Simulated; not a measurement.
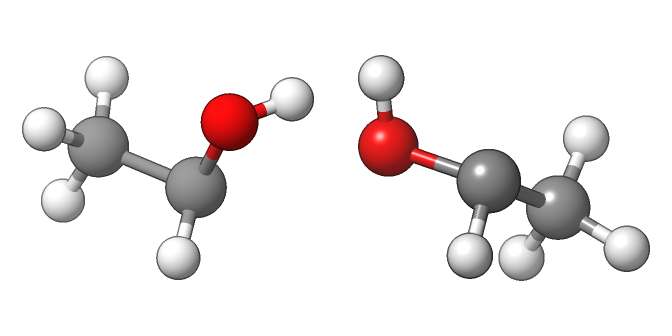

The same structure drawn twice, from different directions. Colours: carbon grey, oxygen red, hydrogen white.

Charge −1, singlet. The geometry was computed by an optimisation with PBE0-D4/def2-TZVPD. No frequency run is at hand to confirm it as a minimum.

Q: Which formula does it have?

A: C₂H₅O⁻, 8 atoms: 2 carbon, 5 hydrogen and 1 oxygen.

Q: Count the bonded pairs by element.

A: 4 C–H, 1 C–C, 1 C–O, 1 O–H. Sticks follow a distance rule.

Q: How many atoms are distinct by symmetry?

A: 8: 1 C, 1 C, 1 O, 1 H, 1 H, 1 H, 1 H, 1 H.

Q: What is the point group of this geometry?

A: C1.

Cost: the PBE0-D4/def2-TZVPD run behind this (8 atoms in its input) took 18 s on 2 threads of Arm Neoverse V2. The host was shared with other jobs. The program was a development build.
